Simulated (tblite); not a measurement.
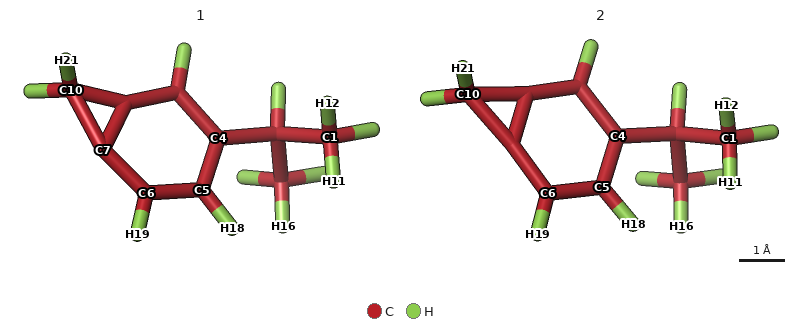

Two geometries of C10H12, drawn at one scale. One is the start of a relaxation, the other its converged end. A stick model, seen at a tilt.

Theory: GFN2-xTB geometry optimisation, gas phase (tblite 0.8.0). 

Which of the two is the end point?

Structure 2 is the relaxed one. The energy falls by 0.956 eV in 36 geometry steps. The atom that moves furthest after the best rigid fit is a C atom (0.28 Å). Largest moves by element: C 0.28 Å, H 0.22 Å. Near-neighbour distances that change, for instance: C–C 1.361 → 1.489 Å, C–C 1.539 → 1.488 Å, C–C 1.385 → 1.416 Å, C–H 1.111 → 1.088 Å. Among the angles between lasting bonds that change: C–C–C 104.3° → 123.8°, C–C–C 155.5° → 173.0°, C–C–C 159.4° → 173.7°.
